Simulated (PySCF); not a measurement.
**C5H6 (Bicyclo[2.1.0]pent-2-ene) at 6 levels**

We compute a comparison of 6 runs (HF/3-21G, HF/def2-SVP, B3LYP/6-31G*, B3LYP/def2-SVP, r2SCAN/cc-pVDZ, TPSSh/6-31+G*) of C5H6 (Bicyclo[2.1.0]pent-2-ene). Input form: a Python script.

The results are computed with PySCF 2.14.0.

**1. Starting point**

C5H6: 11 atoms, total charge 0, spin state singlet. As SMILES, `C1=CC2CC12`. Geometry: relaxed at PBE0-D4/def2-TZVP.

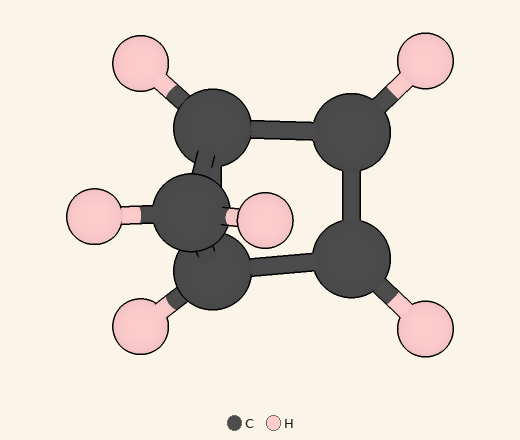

Viewed from a chosen angle; carbon dark grey, hydrogen pink.

**2. Energy and gradient at HF/3-21G (run 1)**

Input file job.py:

```python
# Bicyclo[2.1.0]pent-2-ene
from pyscf import gto, scf

molecule = gto.M(
    atom='''
C   -0.775430   0.257690  -1.077650
C   -0.823310  -0.948120  -0.502220
C    0.469570  -0.737160   0.251180
C    0.353180   0.507710   1.093220
C    0.523760   0.626810  -0.399740
H   -1.478230   0.838770  -1.662710
H   -1.579880  -1.721260  -0.441070
H    1.295670  -1.427440   0.353340
H   -0.604660   0.757910   1.537840
H    1.223850   0.759660   1.693780
H    1.395470   1.085430  -0.845960
''',
    charge=0,
    basis='3-21g',
    verbose=3,
    max_memory=1860,
)

mf = scf.RHF(molecule)
mf.conv_tol = 1e-10
mf.kernel()
if not mf.converged:
    mf = mf.newton().run(mf.mo_coeff, mf.mo_occ)

e_final = mf.e_tot
print('E = %.10f Eh' % e_final)
grad = mf.nuc_grad_method().kernel()
dip = mf.dip_moment()
pop, q = mf.mulliken_pop()
```

The run is started by

```sh
$ OMP_NUM_THREADS=1 python job.py
```

What it wrote:

```text
converged SCF energy = -191.618870190047
E = -191.6188701900 Eh
--------------- RHF gradients ---------------
         x                y                z
0 C     0.0226528946     0.0003932001     0.0079008130
1 C     0.0228232230     0.0044311384     0.0059814958
2 C    -0.0266565429     0.0213005622    -0.0064178181
3 C     0.0078344890    -0.0110205531    -0.0224673311
4 C    -0.0281472026    -0.0166109690     0.0116811064
5 H    -0.0080689285     0.0071907240    -0.0050921615
6 H    -0.0086699175    -0.0079419355     0.0021267920
7 H     0.0097150253    -0.0049677702     0.0009023178
8 H    -0.0084639439     0.0022447781     0.0040085576
9 H     0.0069548768     0.0018021032     0.0043663698
10 H     0.0100260267     0.0031787219    -0.0029901417
----------------------------------------------
Dipole moment(X, Y, Z, Debye):  0.16928,  0.15454,  0.33800
 ** Mulliken pop  **
pop of  0 C 1s            1.98845
pop of  0 C 2s            0.39052
pop of  0 C 3s            0.89826
pop of  0 C 2px           0.51463
pop of  0 C 2py           0.57962
pop of  0 C 2pz           0.47788
pop of  0 C 3px           0.44488
pop of  0 C 3py           0.35428
pop of  0 C 3pz           0.51357
pop of  1 C 1s            1.98845
pop of  1 C 2s            0.39053
pop of  1 C 3s            0.89825
pop of  1 C 2px           0.51675
pop of  1 C 2py           0.58577
pop of  1 C 2pz           0.46961
pop of  1 C 3px           0.45399
pop of  1 C 3py           0.39726
pop of  1 C 3pz           0.46147
pop of  2 C 1s            1.98990
pop of  2 C 2s            0.34202
pop of  2 C 3s            1.09331
pop of  2 C 2px           0.54754
pop of  2 C 2py           0.51805
pop of  2 C 2pz           0.55074
pop of  2 C 3px           0.51901
pop of  2 C 3py           0.37111
pop of  2 C 3pz           0.41605
pop of  3 C 1s            1.98863
pop of  3 C 2s            0.36010
pop of  3 C 3s            1.06172
pop of  3 C 2px           0.57068
pop of  3 C 2py           0.49847
pop of  3 C 2pz           0.52994
pop of  3 C 3px           0.60483
pop of  3 C 3py           0.40504
pop of  3 C 3pz           0.31535
pop of  4 C 1s            1.98990
pop of  4 C 2s            0.34202
pop of  4 C 3s            1.09331
pop of  4 C 2px           0.55081
pop of  4 C 2py           0.54112
pop of  4 C 2pz           0.52440
pop of  4 C 3px           0.52951
pop of  4 C 3py           0.43094
pop of  4 C 3pz           0.34571
pop of  5 H 1s            0.46922
pop of  5 H 2s            0.30793
pop of  6 H 1s            0.46922
pop of  6 H 2s            0.30793
pop of  7 H 1s            0.46494
pop of  7 H 2s            0.30776
pop of  8 H 1s            0.46704
pop of  8 H 2s            0.30340
pop of  9 H 1s            0.46932
pop of  9 H 2s            0.30616
pop of  10 H 1s           0.46495
pop of  10 H 2s           0.30774
 ** Mulliken atomic charges  **
charge of    0C =     -0.16209
charge of    1C =     -0.16208
charge of    2C =     -0.34773
charge of    3C =     -0.33475
charge of    4C =     -0.34773
charge of    5H =      0.22285
charge of    6H =      0.22285
charge of    7H =      0.22730
charge of    8H =      0.22956
charge of    9H =      0.22452
charge of   10H =      0.22730
```

Run time: 4.8 s. Hardware: 1 thread of Intel Xeon at 2.50GHz (Skylake/Cascade Lake), shared host; peak memory 0.13 GiB.

**3. Energy and gradient at HF/def2-SVP (run 2)**

Input file start.xyz:

```xyz
11
C5H6
C     -0.775430     0.257690    -1.077650
C     -0.823310    -0.948120    -0.502220
C      0.469570    -0.737160     0.251180
C      0.353180     0.507710     1.093220
C      0.523760     0.626810    -0.399740
H     -1.478230     0.838770    -1.662710
H     -1.579880    -1.721260    -0.441070
H      1.295670    -1.427440     0.353340
H     -0.604660     0.757910     1.537840
H      1.223850     0.759660     1.693780
H      1.395470     1.085430    -0.845960
```

Input file input.py:

```python
import pyscf.grad
from pyscf import gto

mol = gto.Mole()
mol.atom = 'start.xyz'
mol.spin = 0
mol.verbose = 3
mol.basis = 'def2-svp'
mol.charge = 0
mol.max_memory = 1860
mol.build()

mf = mol.RHF()
mf.conv_tol = 1e-10
mf.kernel()
if not mf.converged:
    mf = mf.newton().run(mf.mo_coeff, mf.mo_occ)

energy = mf.e_tot
print('E(%s) = %.9f' % ('HF', energy))
grad = mf.Gradients().kernel()
mf.analyze()
```

The run is started by

```sh
$ OMP_NUM_THREADS=1 python input.py
```

What it wrote:

```text
converged SCF energy = -192.571396979607
[... 10 lines left out ...]
MO #1   energy= -11.2417118302529  occ= 2
[... 8 lines left out ...]
MO #10  energy= -0.698294683167357 occ= 2
[... 8 lines left out ...]
MO #19  energy= 0.151991725842358  occ= 0
[... 8 lines left out ...]
MO #28  energy= 0.387309936512046  occ= 0
[... 8 lines left out ...]
MO #37  energy= 0.727163431555934  occ= 0
[... 8 lines left out ...]
MO #46  energy= 0.902912802491134  occ= 0
[... 8 lines left out ...]
MO #55  energy= 1.14724952511428   occ= 0
[... 8 lines left out ...]
MO #64  energy= 1.85450360680316   occ= 0
[... 8 lines left out ...]
MO #73  energy= 2.14826745880176   occ= 0
[... 8 lines left out ...]
MO #82  energy= 2.47918971778199   occ= 0
[... 8 lines left out ...]
MO #91  energy= 3.03174300705983   occ= 0
[... 8 lines left out ...]
MO #100 energy= 3.84316686882834   occ= 0
[... 12 lines left out ...]
Dipole moment(X, Y, Z, Debye):  0.18450,  0.13525,  0.29881
```

Wall time 18 s (1 thread of Intel Xeon at 2.50GHz (Skylake/Cascade Lake), shared host); peak memory 0.22 GiB.

Runs 3 to 5 aren't shown in full; the table further down has their settings and results.

**4. Energy and forces at TPSSh/6-31+G(d) (spherical functions) (run 6)**

Input file mol.xyz:

```xyz
11

C     -0.775430     0.257690    -1.077650
C     -0.823310    -0.948120    -0.502220
C      0.469570    -0.737160     0.251180
C      0.353180     0.507710     1.093220
C      0.523760     0.626810    -0.399740
H     -1.478230     0.838770    -1.662710
H     -1.579880    -1.721260    -0.441070
H      1.295670    -1.427440     0.353340
H     -0.604660     0.757910     1.537840
H      1.223850     0.759660     1.693780
H      1.395470     1.085430    -0.845960
```

Input file run.py:

```python
# Bicyclo[2.1.0]pent-2-ene
import pyscf.grad
from pyscf import gto, dft

molecule = gto.M(
    atom='mol.xyz',
    spin=0,
    basis='6-31+g*',
    max_memory=1860,
    verbose=4,
)

calc0 = dft.RKS(molecule, xc='tpssh')
calc0.grids.level = 5
calc0.conv_tol = 1e-10
calc0.kernel()
if not calc0.converged:
    calc0 = calc0.newton().run(calc0.mo_coeff, calc0.mo_occ)

e_final = calc0.e_tot
print(f'total energy: {e_final:.8f} hartree')
grad = calc0.Gradients().kernel()
calc0.analyze()
```

The run is started by

```sh
$ OMP_NUM_THREADS=1 python run.py
```

What it wrote:

```text
PySCF version 2.14.0

[... 102 lines left out ...]
MO #2   energy= -10.1290014383901  occ= 2
[... 9 lines left out ...]
MO #12  energy= -0.438448379269814 occ= 2
[... 9 lines left out ...]
MO #22  energy= 0.0295557533940617 occ= 0
[... 9 lines left out ...]
MO #32  energy= 0.127148748769337  occ= 0
[... 9 lines left out ...]
MO #42  energy= 0.214741634452983  occ= 0
[... 9 lines left out ...]
MO #52  energy= 0.590997041061893  occ= 0
[... 9 lines left out ...]
MO #62  energy= 0.788576484149979  occ= 0
[... 9 lines left out ...]
MO #72  energy= 1.10513646696336   occ= 0
[... 9 lines left out ...]
MO #82  energy= 1.77749538303905   occ= 0
[... 9 lines left out ...]
MO #92  energy= 2.37446087563308   occ= 0
[... 9 lines left out ...]
MO #102 energy= 2.98983020532762   occ= 0
[... 77 lines left out ...]
pop of  4 C 4s            0.00046
pop of  4 C 2px           1.06780
pop of  4 C 2py           1.06919
pop of  4 C 2pz           0.96569
pop of  4 C 3px           0.00344
pop of  4 C 3py           0.00421
pop of  4 C 3pz           0.00512
pop of  4 C 4px           0.00074
pop of  4 C 4py           0.00045
pop of  4 C 4pz           0.00082
pop of  4 C 3dxy          0.00119
pop of  4 C 3dyz          0.00172
pop of  4 C 3dz^2         0.00205
pop of  4 C 3dxz          0.00113
pop of  4 C 3dx2-y2       0.00175
pop of  5 H 1s            0.88159
pop of  5 H 2s            0.00978
pop of  6 H 1s            0.88160
pop of  6 H 2s            0.00978
pop of  7 H 1s            0.87910
pop of  7 H 2s            0.00926
pop of  8 H 1s            0.88232
pop of  8 H 2s            0.00917
pop of  9 H 1s            0.88194
pop of  9 H 2s            0.00920
pop of  10 H 1s           0.87909
pop of  10 H 2s           0.00926
 ** Mulliken atomic charges  **
charge of    0C =     -0.12838
charge of    1C =     -0.12838
charge of    2C =     -0.10625
charge of    3C =     -0.18866
charge of    4C =     -0.10624
charge of    5H =      0.10863
charge of    6H =      0.10862
charge of    7H =      0.11164
charge of    8H =      0.10851
charge of    9H =      0.10886
charge of   10H =      0.11165
Dipole moment(X, Y, Z, Debye):  0.31137,  0.15938,  0.35991
```

Run time: 1.9 min. Hardware: 1 thread of Intel Xeon at 2.50GHz (Skylake/Cascade Lake), shared host; peak memory 1 GiB.

**5. The series**

```csv
run,level,Cartesian functions,integration grid,energy (Eh),dipole moment (D),HOMO energy (eV),LUMO energy (eV),wall time
1,HF/3-21G,no,–,-191.618870,0.41,-8.78,4.44,4.8 s
2,HF/def2-SVP,no,–,-192.571397,0.38,-8.82,4.14,18 s
3,B3LYP/6-31G* (Cartesian functions),yes,5,-194.023872,0.36,-5.85,0.26,61 s
4,B3LYP/def2-SVP,no,5,-193.886487,0.40,-6.12,-0.07,71 s
5,r2SCAN/cc-pVDZ,no,5,-193.918480,0.46,-5.32,-0.70,1.7 min
6,TPSSh/6-31+G* (spherical functions),no,5,-194.053804,0.50,-5.66,-0.44,1.9 min
```

**6. What came out**

```
                       quantity          value
            run 6: total energy  -194.05380 Eh
           run 6: dipole moment         0.50 D
             run 6: HOMO energy       -5.66 eV
             run 6: LUMO energy       -0.44 eV
           run 6: HOMO–LUMO gap        5.22 eV
run 6: largest force on an atom     0.643 eV/Å
```

The dipole moment (its size) runs from 0.36 D (B3LYP/6-31G*) to 0.50 D (TPSSh/6-31+G*). The two ends differ in method and basis. The HOMO–LUMO gap runs from 4.63 eV (r2SCAN/cc-pVDZ) to 13.22 eV (HF/3-21G). Totals of different functionals can't be ranked against each other. All runs together took 6.2 min, the longest 1.9 min.
